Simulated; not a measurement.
Input

```
crystal:
  periodic: [false, false, false]
  atoms:
    - {symbol: C, position_ang: [-1.787000, -0.106494, 0.660146]}
    - {symbol: N, position_ang: [-1.081448, -0.164710, -0.385329]}
    - {symbol: In, position_ang: [0.947848, 0.087617, -0.109336]}
    - {symbol: F, position_ang: [1.378149, 0.376755, 1.782904]}
    - {symbol: S, position_ang: [2.803446, 0.099829, -1.557253]}
    - {symbol: H, position_ang: [-2.875018, -0.234977, 0.565794]}
    - {symbol: H, position_ang: [-1.423348, 0.063249, 1.683272]}
    - {symbol: H, position_ang: [2.037372, -0.121269, -2.640208]}
basis:
  gaussian: {orbitals: def2-TZVPP}
hamiltonian: {xc: pbe0, dispersion: d4}
output: {orbitals: {seedname: orbitals}}
```

Run with:

```sh
dft run in.yaml --threads 4 --pin off --events-out ev --progress --plain --max-ram 10444MiB
```

Geometry: PBE0-D4/def2-TZVP; core potentials replace the inner electrons of In.

Level of theory: RKS PBE0-D4/def2-TZVPP.

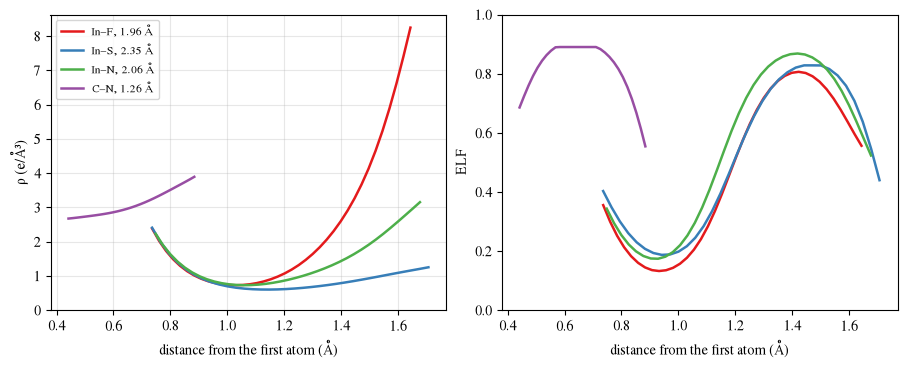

CH$_{3}$FInNS. Electron density and electron localisation function along straight lines between neighbouring atoms. The curves leave out the atomic cores.

Question: What can be read from the curves?

Answer: In–F (1.96 Å): ρ at the midpoint is about 0.76 e/Å³; the ELF peaks at about 0.80 in the valence shell of F, 0.5 Å from its nucleus, and drops to about 0.15 between the two atoms.
In–S (2.35 Å): the density is about 0.61 e/Å³ at the midpoint; the ELF peaks at about 0.85 in the valence shell of S, 0.9 Å from its nucleus, and drops to about 0.20 between the two atoms.
In–N (2.06 Å): ρ at the midpoint is about 0.73 e/Å³; the ELF peaks at about 0.85 in the valence shell of N, 0.6 Å from its nucleus, and drops to about 0.15 between the two atoms.
C–N (1.26 Å): ρ at the midpoint is about 2.9 e/Å³; the ELF peaks at about 0.90 between the atoms (a short, multiple covalent bond).

Run time: the PBE0-D4/def2-TZVPP single point behind this (8 atoms in its input) took 2.9 s of wall time on 4 threads of Arm Neoverse V1. The host was shared, and the program was a development build.
